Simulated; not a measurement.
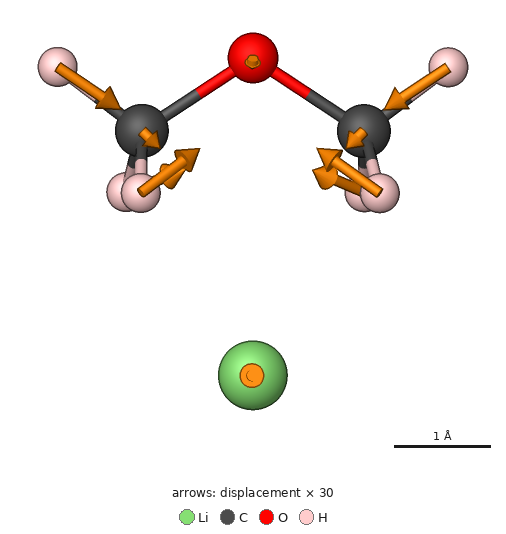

This is a relaxation of C$_{2}$H$_{6}$LiO (charge +1). The starting structure is drawn; orange arrows show the displacements, 30 times their true length. The two geometries are superimposed by the best rigid fit.

Style: ball-and-stick. Shown face on.

Computed with RKS PBE0-D4/def2-TZVP. Settings: force threshold 0.005 eV/Å; at most 200 steps.

Atoms of which element are displaced furthest, and by how much?

Hydrogen: up to 0.028 Å, against 0.011 Å for lithium.

Describe the change and its energy.

The largest moves after the best rigid fit, 0.028 Å, are those of H atoms. Largest moves by element: H 0.028 Å, Li 0.011 Å, C 0.009 Å, O 0.005 Å. Near-neighbour distances that change, for instance: C–H 1.133 → 1.111 Å, C–H 1.107 → 1.089 Å, C–O 1.390 → 1.386 Å. After 4 accepted moves (5 points after the start) the energy has fallen by 0.041 eV. The largest force component goes from 0.51 to 0.0041 eV/Å. The line search rejected the trial step at point 3 of the run, counted from 0.

Limits of the set-up: the start holds two separate molecules, 2.4 Å apart at their closest, whose relative position is a soft coordinate.

Cost: the PBE0-D4/def2-TZVP relaxation behind this (10 atoms in its input) needed 3.7 s of wall time on 4 threads of AMD EPYC 9R45. The command was `dft run in.yaml --threads 4 --pin off --events-out ev --progress --plain --max-ram 9574MiB`. The host was shared with other jobs. The program was a development build.
